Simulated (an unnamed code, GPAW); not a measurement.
# A 8-layer slab of Ba(111) in an electric field, part 2 of 3

Aim: the dipole that a field along the normal induces in a 8-layer slab of Ba(111).

GPAW 26.7.0 and the unnamed code; unnamed-code plane waves; slab in vacuum with a dipole correction, relaxation; PAW set soft_1 (the session's first sound run).

So far: Starting point; Relaxing the atoms.

## Step 2: Relaxing the atoms (continued)

The valence density, planar mean oscillates, so the rows of the table below give means over windows of 1.47 Å about each position, cut where the curve ends. Its maxima inside the range that stand out by 2 % of the span (Å: e/Å³): 9.8: 0.163, 11.1: 0.169, 12.6: 0.167, 14.1: 0.154, 17.0: 0.218. Its minima: 10.4: 0.149, 11.9: 0.150, 13.5: 0.146, 15.0: 0.145.

Valence density, planar mean against z; means over each step:

| z (Å) | valence density, planar mean (e/Å³) |
| --- | --- |
| 2.21 | 2.3e-6 |
| 3.68 | 3.0e-5 |
| 5.15 | 3.4e-4 |
| 6.62 | 0.00332 |
| 8.09 | 0.0628 |
| 9.55 | 0.150 |
| 11.03 | 0.159 |
| 12.50 | 0.157 |
| 13.97 | 0.150 |
| 15.44 | 0.150 |
| 16.91 | 0.187 |
| 18.38 | 0.139 |
| 19.85 | 0.0825 |
| 21.32 | 0.00507 |
| 22.79 | 4.9e-4 |
| 24.26 | 4.5e-5 |
| 25.73 | 3.6e-6 |

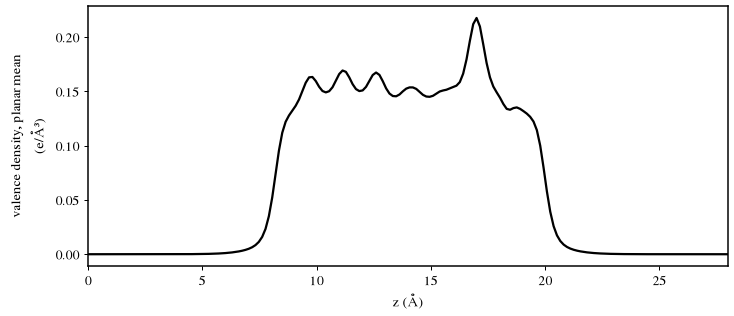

Valence density, planar mean, plotted against z.

The relaxation lowered the energy of the cell by 0.0462 eV.

## Step 3: Plane waves, PBE

The work function is the vacuum plateau of the electrostatic potential less the Fermi level; a dipole layer lets the two faces have plateaus of their own.

This step: GPAW, PAW setups; slab in vacuum (GPAW 26.7.0).

Contents of run.py:

```python
import json
import numpy as np
from ase import Atoms
from gpaw import GPAW, PW

slab = Atoms(
    ['Ba', 'Ba', 'Ba', 'Ba', 'Ba', 'Ba', 'Ba', 'Ba'],
    positions=[
        [7.09935, 4.09881, 9.00000],
        [0.00000, 0.00000, 10.44915],
        [3.54968, 2.04941, 11.89830],
        [7.09935, 4.09881, 13.34745],
        [0.00000, -0.00000, 14.88874],
        [3.54968, 2.04941, 16.46606],
        [7.09935, 4.09881, 17.51637],
        [0.00000, -0.00000, 19.18909]],
    cell=[[7.09935, -0.0, 0.0], [3.54968, 6.14822, 0.0], [0.0, 0.0, 28.14404]],
    pbc=[True, True, False])

slab.calc = GPAW(mode=PW(400), xc='PBE', kpts={'size': (5, 5, 1), 'gamma': True},
                 occupations={'name': 'fermi-dirac', 'width': 0.1}, nbands='160%',
                 convergence={'density': 1e-05}, maxiter=200,
                 poissonsolver={'dipolelayer': 'xy'},
                 symmetry={'tolerance': 1e-3}, txt='slab.txt')
result = {}
energy = slab.get_potential_energy()
fermi = slab.calc.get_fermi_level()
v = slab.calc.get_electrostatic_potential().mean((0, 1)) - fermi
n = slab.calc.get_pseudo_density().mean((0, 1))
L = slab.cell[2, 2]
z = np.arange(len(v)) * L / len(v)
low, high = slab.positions[:, 2].min(), slab.positions[:, 2].max()
below, above = np.interp([low - 6.8, high + 6.8], z, v)
slopes = [np.interp(x, z, np.gradient(v, z)) for x in (low - 6.8, high + 6.8)]
eps = np.array([[slab.calc.get_eigenvalues(k, s) for k in range(len(slab.calc.get_ibz_k_points()))]
                for s in range(slab.calc.get_number_of_spins())]) - fermi
top, bottom = eps[eps < 0].max(), eps[eps > 0].min()
dipole = slab.get_dipole_moment()[2]
print(f'energy {energy:.4f} eV, Fermi level {fermi:.4f} eV, dipole {dipole:.5f} e A')
print(f'potential 6.8 A off the faces, from the Fermi level: lower {below:.4f} eV, upper {above:.4f} eV')
print(f'slope of the potential there: lower {slopes[0]:.5f}, upper {slopes[1]:.5f} eV/A')
print(f'nearest levels on the mesh: {top:.4f} and {bottom:.4f} eV')
print('magnetic moment', round(slab.get_magnetic_moment(), 3))
result.update(energy=energy, fermi=fermi, dipole=dipole, below=below, above=above, slopes=slopes, edges=[top, bottom],
              z=z.tolist(), v=v.tolist(), n=n.tolist(), positions=slab.positions.tolist(),
              forces=slab.get_forces(apply_constraint=False).tolist(), moments=slab.get_magnetic_moments().tolist())
json.dump(result, open('result.json', 'w'))
```

On the command line:

```console
OMP_NUM_THREADS=1 OPENBLAS_NUM_THREADS=1 python run.py
```

Numbers of over 12 decimals in the logs are rounded to 6 here.

The program printed:

```text
energy -12.7458 eV, Fermi level 0.7401 eV, dipole 0.00340 e A
potential 6.8 A off the faces, from the Fermi level: lower 2.3965 eV, upper 2.3823 eV
slope of the potential there: lower -0.00017, upper 0.00017 eV/A
nearest levels on the mesh: -0.0494 and 0.0179 eV
magnetic moment 0.0
```

Numbers from this step:

* dipole along the normal: 0.003400 e·Å
* levels nearest the Fermi level on the mesh: -0.04938, 0.01789 eV from the Fermi level
* upper work function: 2.382 eV

The electrostatic potential energy of an electron (without an applied field's), less the Fermi level, planar mean oscillates, so the rows of the table below give means over windows of 1.46 Å about each position, cut where the curve ends. Its maxima inside the range that stand out by 2 % of the span (Å: eV): 9.7: -3.46, 11.2: -3.23, 12.6: -3.20, 14.1: -2.64, 15.6: -2.54, 17.0: -6.34, 18.3: -2.30. Its minima: 9.1: -6.74, 10.4: -7.05, 11.9: -6.87, 13.3: -6.84, 14.9: -6.62, 16.6: -7.56, 17.5: -7.58, 19.2: -6.52.

Electrostatic potential energy of an electron (without an applied field's), less the Fermi level, planar mean against z; means over each step:

| z (Å) | electrostatic potential energy of an electron (without an applied field's), less the Fermi level, planar mean (eV) |
| --- | --- |
| 0.73 | 2.40 |
| 2.19 | 2.40 |
| 3.65 | 2.39 |
| 5.11 | 2.38 |
| 6.57 | 2.17 |
| 8.03 | -0.337 |
| 9.49 | -5.07 |
| 10.95 | -5.05 |
| 12.41 | -4.97 |
| 13.87 | -4.54 |
| 15.33 | -4.46 |
| 16.79 | -6.82 |
| 18.25 | -4.21 |
| 19.71 | -2.64 |
| 21.17 | 1.94 |
| 22.63 | 2.34 |
| 24.09 | 2.38 |
| 25.55 | 2.38 |
| 27.01 | 2.38 |

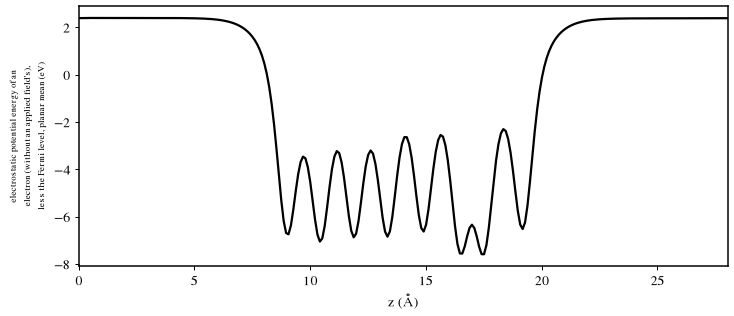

Electrostatic potential energy of an electron (without an applied field's), less the Fermi level, planar mean, plotted against z.

The pseudo valence density, planar mean oscillates, so the rows of the table below give means over windows of 2.5 Å about each position, cut where the curve ends. Its maxima inside the range that stand out by 2 % of the span (Å: e/Å³): 8.5: 0.126, 9.8: 0.173, 11.3: 0.178, 12.5: 0.176, 14.4: 0.162, 16.1: 0.164, 17.1: 0.231, 17.9: 0.157, 18.8: 0.145, 19.6: 0.126. Its minima: 9.0: 0.111, 10.4: 0.127, 11.9: 0.128, 13.3: 0.124, 14.8: 0.126, 16.5: 0.148, 17.7: 0.147, 18.3: 0.137, 19.2: 0.108.

Table of pseudo valence density, planar mean by z; means over each step:

| z (Å) | pseudo valence density, planar mean (e/Å³) |
| --- | --- |
| 2.5 | 5.9e-6 |
| 5.0 | 3.9e-4 |
| 7.5 | 0.0365 |
| 10.0 | 0.152 |
| 12.5 | 0.154 |
| 15.0 | 0.153 |
| 17.5 | 0.168 |
| 20.0 | 0.0688 |
| 22.5 | 0.00108 |
| 25.0 | 1.9e-5 |

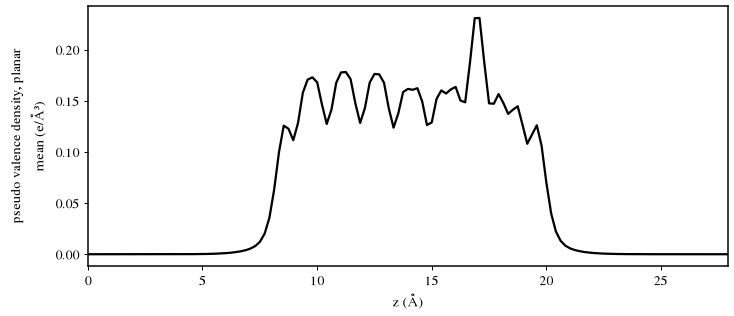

Pseudo valence density, planar mean against z.

Force by atom:

| atom | x (eV/Å) | y (eV/Å) | z (eV/Å) | size |
| --- | --- | --- | --- | --- |
| Ba1 | 0.000 | 0.000 | 0.033 | 0.033 |
| Ba2 | 0.000 | 0.000 | 0.239 | 0.239 |
| Ba3 | 0.000 | 0.000 | -0.116 | 0.116 |
| Ba4 | 0.000 | 0.000 | -0.165 | 0.165 |
| Ba5 | 0.000 | 0.000 | 0.001 | 0.001 |
| Ba6 | 0.000 | 0.000 | -0.002 | 0.002 |
| Ba7 | 0.000 | 0.000 | 0.001 | 0.001 |
| Ba8 | 0.000 | 0.000 | 0.007 | 0.007 |

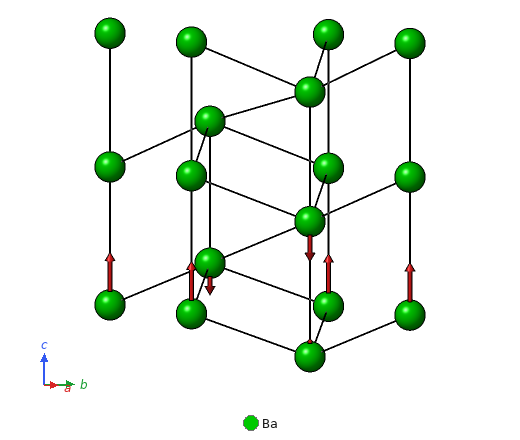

Force as arrows, the longest 0.239 eV/Å. Some periodic images of atoms are drawn too.

The potential is flat to 1.7e-4 eV/Å where it is read, so the vacuum is wide enough. The geometry is the other program's minimum; here the largest force on a free atom is 0.0068 eV/Å.

## Step 4: Field on

A uniform field along the normal polarises the slab; the atoms stay fixed, so this is the electronic response alone.

run.py, as its differences from that of step 3:

```diff
@@ -4,2 +4,3 @@
 from gpaw import GPAW, PW
+from gpaw.external import ConstantElectricField
 
@@ -23,2 +24,3 @@
                  poissonsolver={'dipolelayer': 'xy'},
+                 external=ConstantElectricField(-0.2, [0, 0, 1]),
                  symmetry={'tolerance': 1e-3}, txt='slab.txt')
```

The program printed:

```text
energy -12.8176 eV, Fermi level 0.7244 eV, dipole -0.72234 e A
potential 6.8 A off the faces, from the Fermi level: lower 0.9269 eV, upper 3.9222 eV
slope of the potential there: lower -0.00038, upper 0.00055 eV/A
nearest levels on the mesh: -0.0485 and 0.0175 eV
magnetic moment 0.0
```

This step gave:

| Quantity | Value |
| --- | --- |
| dipole along the normal | -0.7223 e·Å |
| levels nearest the Fermi level on the mesh | -0.04853, 0.01755 eV from the Fermi level |
| potential below the slab, the applied field's own ramp left out | 0.9269 eV from the Fermi level |
| potential above the slab, the applied field's own ramp left out | 3.922 eV from the Fermi level |

The electrostatic potential energy of an electron (without an applied field's), less the Fermi level, planar mean oscillates, so the rows of the table below give means over windows of 1.46 Å about each position, cut where the curve ends. Its maxima inside the range that stand out by 2 % of the span (Å: eV): 9.7: -4.33, 11.2: -3.81, 12.6: -3.49, 14.2: -2.62, 15.6: -2.23, 17.0: -5.76, 18.3: -1.45, 26.8: 3.92. Its minima: 9.1: -7.75, 10.4: -7.77, 11.9: -7.31, 13.3: -6.99, 14.9: -6.46, 16.5: -7.07, 17.4: -6.92, 19.2: -5.49.

Electrostatic potential energy of an electron (without an applied field's), less the Fermi level, planar mean against z; means over each step:

| z (Å) | electrostatic potential energy of an electron (without an applied field's), less the Fermi level, planar mean (eV) |
| --- | --- |
| 0.73 | 1.12 |
| 2.19 | 0.928 |
| 3.65 | 0.927 |
| 5.11 | 0.916 |
| 6.57 | 0.761 |
| 8.03 | -1.56 |
| 9.49 | -5.99 |
| 10.95 | -5.67 |
| 12.41 | -5.31 |
| 13.87 | -4.58 |
| 15.33 | -4.21 |
| 16.79 | -6.27 |
| 18.25 | -3.38 |
| 19.71 | -1.49 |
| 21.17 | 3.35 |
| 22.63 | 3.85 |
| 24.09 | 3.91 |
| 25.55 | 3.92 |
| 27.01 | 3.92 |

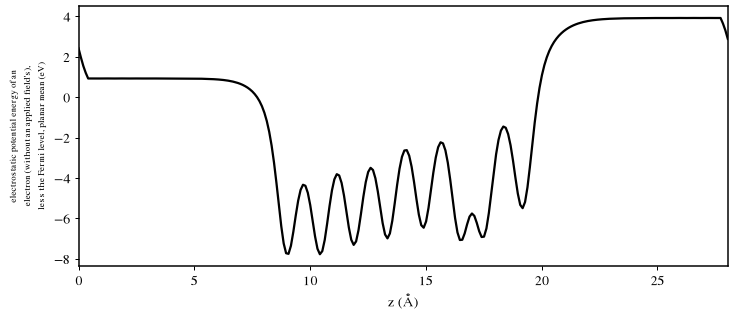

Electrostatic potential energy of an electron (without an applied field's), less the Fermi level, planar mean, plotted against z.

Force by atom:

| atom | x (eV/Å) | y (eV/Å) | z (eV/Å) | size |
| --- | --- | --- | --- | --- |
| Ba1 | 0.000 | 0.000 | 0.020 | 0.020 |
| Ba2 | 0.000 | 0.000 | 0.243 | 0.243 |
| Ba3 | 0.000 | 0.000 | -0.114 | 0.114 |
| Ba4 | 0.000 | 0.000 | -0.163 | 0.163 |
| Ba5 | 0.000 | 0.000 | 0.004 | 0.004 |
| Ba6 | 0.000 | 0.000 | 0.000 | 0.000 |
| Ba7 | 0.000 | 0.000 | 0.007 | 0.007 |
| Ba8 | 0.000 | 0.000 | 0.001 | 0.001 |

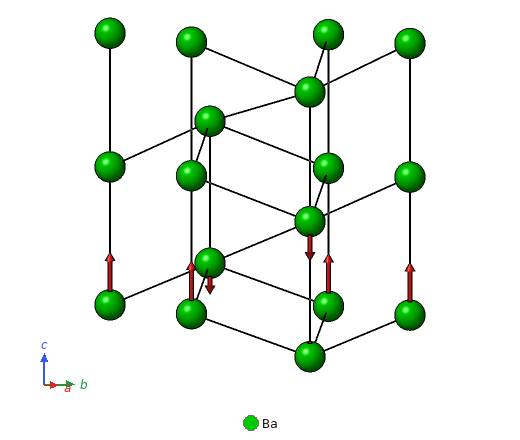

Force as arrows, the longest 0.243 eV/Å. Some periodic images of atoms are drawn too.

The dipole is now -0.722 e Å, against 0.0034 in the run without a field.

## Step 5: Field on

run.py, as its differences from that of step 4:

```diff
@@ -24,3 +24,3 @@
                  poissonsolver={'dipolelayer': 'xy'},
-                 external=ConstantElectricField(-0.2, [0, 0, 1]),
+                 external=ConstantElectricField(-0.1, [0, 0, 1]),
                  symmetry={'tolerance': 1e-3}, txt='slab.txt')
```

The program printed:

```text
energy -12.7636 eV, Fermi level 0.7363 eV, dipole -0.35862 e A
potential 6.8 A off the faces, from the Fermi level: lower 1.6545 eV, upper 3.1416 eV
slope of the potential there: lower -0.00025, upper 0.00026 eV/A
nearest levels on the mesh: -0.0490 and 0.0177 eV
magnetic moment 0.0
```

Numbers from this step:

```
dipole along the normal                                         : -0.3586 e·Å
levels nearest the Fermi level on the mesh                      : -0.04905, 0.01773 eV from the Fermi level
potential below the slab, the applied field's own ramp left out : 1.654 eV from the Fermi level
potential above the slab, the applied field's own ramp left out : 3.142 eV from the Fermi level
```

The electrostatic potential energy of an electron (without an applied field's), less the Fermi level, planar mean oscillates, so the rows of the table below give means over windows of 1.46 Å about each position, cut where the curve ends. Its maxima inside the range that stand out by 2 % of the span (Å: eV): 9.7: -3.90, 11.2: -3.52, 12.6: -3.35, 14.2: -2.63, 15.6: -2.39, 17.0: -6.05, 18.3: -1.87, 26.6: 3.14. Its minima: 9.1: -7.25, 10.4: -7.41, 11.9: -7.09, 13.3: -6.91, 14.9: -6.54, 16.5: -7.31, 17.4: -7.25, 19.2: -6.00.

Table of electrostatic potential energy of an electron (without an applied field's), less the Fermi level, planar mean by z; means over each step:

| z (Å) | electrostatic potential energy of an electron (without an applied field's), less the Fermi level, planar mean (eV) |
| --- | --- |
| 0.73 | 1.75 |
| 2.19 | 1.65 |
| 3.65 | 1.65 |
| 5.11 | 1.64 |
| 6.57 | 1.46 |
| 8.03 | -0.952 |
| 9.49 | -5.53 |
| 10.95 | -5.36 |
| 12.41 | -5.14 |
| 13.87 | -4.56 |
| 15.33 | -4.33 |
| 16.79 | -6.54 |
| 18.25 | -3.79 |
| 19.71 | -2.06 |
| 21.17 | 2.64 |
| 22.63 | 3.09 |
| 24.09 | 3.14 |
| 25.55 | 3.14 |
| 27.01 | 3.14 |

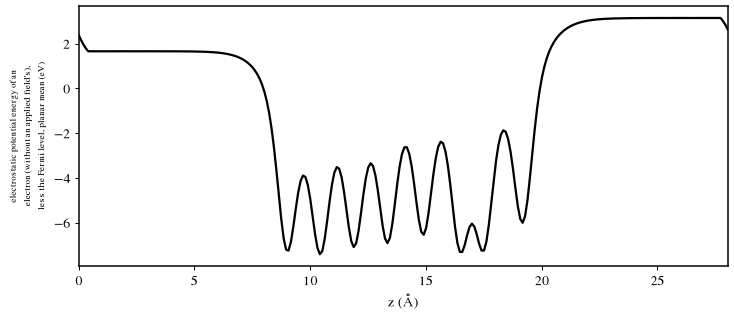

Electrostatic potential energy of an electron (without an applied field's), less the Fermi level, planar mean, plotted against z.

Force by atom:

| atom | x (eV/Å) | y (eV/Å) | z (eV/Å) | size |
| --- | --- | --- | --- | --- |
| Ba1 | 0.000 | 0.000 | 0.028 | 0.028 |
| Ba2 | 0.000 | 0.000 | 0.241 | 0.241 |
| Ba3 | 0.000 | 0.000 | -0.115 | 0.115 |
| Ba4 | 0.000 | 0.000 | -0.164 | 0.164 |
| Ba5 | 0.000 | 0.000 | 0.003 | 0.003 |
| Ba6 | 0.000 | 0.000 | -0.001 | 0.001 |
| Ba7 | 0.000 | 0.000 | 0.004 | 0.004 |
| Ba8 | 0.000 | 0.000 | 0.003 | 0.003 |

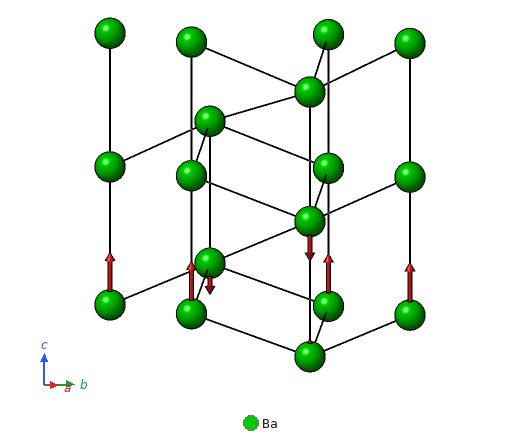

Force as arrows, the longest 0.241 eV/Å. Some periodic images of atoms are drawn too.

The dipole is now -0.359 e Å, against 0.0034 in the run without a field.

## Step 6: Field on

run.py, as its differences from that of step 5:

```diff
@@ -24,3 +24,3 @@
                  poissonsolver={'dipolelayer': 'xy'},
-                 external=ConstantElectricField(-0.1, [0, 0, 1]),
+                 external=ConstantElectricField(-0.05, [0, 0, 1]),
                  symmetry={'tolerance': 1e-3}, txt='slab.txt')
```

The program printed:

```text
energy -12.7502 eV, Fermi level 0.7392 eV, dipole -0.17754 e A
potential 6.8 A off the faces, from the Fermi level: lower 2.0234 eV, upper 2.7597 eV
slope of the potential there: lower -0.00021, upper 0.00020 eV/A
nearest levels on the mesh: -0.0493 and 0.0178 eV
magnetic moment 0.0
```

## Step 7: In a field

run.py, as its differences from that of step 6:

```diff
@@ -24,3 +24,3 @@
                  poissonsolver={'dipolelayer': 'xy'},
-                 external=ConstantElectricField(-0.05, [0, 0, 1]),
+                 external=ConstantElectricField(0.05, [0, 0, 1]),
                  symmetry={'tolerance': 1e-3}, txt='slab.txt')
```

The program printed:

```text
energy -12.7505 eV, Fermi level 0.7391 eV, dipole 0.18421 e A
potential 6.8 A off the faces, from the Fermi level: lower 2.7735 eV, upper 2.0096 eV
slope of the potential there: lower -0.00017, upper 0.00018 eV/A
nearest levels on the mesh: -0.0495 and 0.0180 eV
magnetic moment 0.0
```

## Step 8: In a field

run.py, as its differences from that of step 7:

```diff
@@ -24,3 +24,3 @@
                  poissonsolver={'dipolelayer': 'xy'},
-                 external=ConstantElectricField(0.05, [0, 0, 1]),
+                 external=ConstantElectricField(0.1, [0, 0, 1]),
                  symmetry={'tolerance': 1e-3}, txt='slab.txt')
```

The program printed:

```text
energy -12.7641 eV, Fermi level 0.7361 eV, dipole 0.36526 e A
potential 6.8 A off the faces, from the Fermi level: lower 3.1552 eV, upper 1.6405 eV
slope of the potential there: lower -0.00018, upper 0.00018 eV/A
nearest levels on the mesh: -0.0495 and 0.0181 eV
magnetic moment 0.0
```

The dipole is now 0.365 e Å, against 0.0034 in the run without a field.

## Step 9: In a field

run.py, as its differences from that of step 8:

```diff
@@ -24,3 +24,3 @@
                  poissonsolver={'dipolelayer': 'xy'},
-                 external=ConstantElectricField(0.1, [0, 0, 1]),
+                 external=ConstantElectricField(0.2, [0, 0, 1]),
                  symmetry={'tolerance': 1e-3}, txt='slab.txt')
```

The program printed:

```text
energy -12.8186 eV, Fermi level 0.7239 eV, dipole 0.72872 e A
potential 6.8 A off the faces, from the Fermi level: lower 3.9351 eV, upper 0.9133 eV
slope of the potential there: lower -0.00040, upper 0.00023 eV/A
nearest levels on the mesh: -0.0494 and 0.0182 eV
magnetic moment 0.0
```

The electrostatic potential energy of an electron (without an applied field's), less the Fermi level, planar mean oscillates, so the rows of the table below give means over windows of 1.46 Å about each position, cut where the curve ends. Its maxima inside the range that stand out by 2 % of the span (Å: eV): 1.6: 3.94, 9.7: -2.59, 11.2: -2.65, 12.6: -2.91, 14.1: -2.64, 15.6: -2.86, 17.0: -6.92, 18.3: -3.15. Its minima: 9.1: -5.74, 10.4: -6.32, 11.9: -6.43, 13.3: -6.70, 14.9: -6.79, 16.6: -8.06, 17.5: -8.27, 19.2: -7.55.

Electrostatic potential energy of an electron (without an applied field's), less the Fermi level, planar mean against z; means over each step:

| z (Å) | electrostatic potential energy of an electron (without an applied field's), less the Fermi level, planar mean (eV) |
| --- | --- |
| 0.73 | 3.74 |
| 2.19 | 3.93 |
| 3.65 | 3.93 |
| 5.11 | 3.90 |
| 6.57 | 3.62 |
| 8.03 | 0.896 |
| 9.49 | -4.16 |
| 10.95 | -4.43 |
| 12.41 | -4.64 |
| 13.87 | -4.50 |
| 15.33 | -4.71 |
| 16.79 | -7.36 |
| 18.25 | -5.04 |
| 19.71 | -3.78 |
| 21.17 | 0.568 |
| 22.63 | 0.887 |
| 24.09 | 0.912 |
| 25.55 | 0.914 |
| 27.01 | 0.915 |

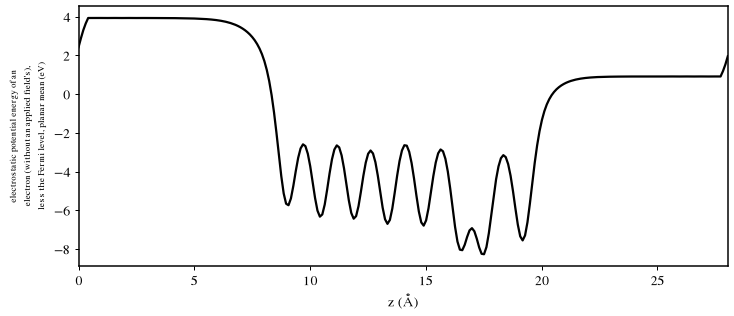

Electrostatic potential energy of an electron (without an applied field's), less the Fermi level, planar mean against z.

The dipole is now 0.729 e Å, against 0.0034 in the run without a field.

(Continued in part 3 of 3.)

[Logs are printed without paths, hosts, clocks, repeated set-up lines and the standing remarks that a program may print on its own settings, such as how far it seeks lower states.]

[Hosts, paths, dates, database ids (printed as entryN), source tags and the programs' standing remarks are cut or masked in the printed files.]
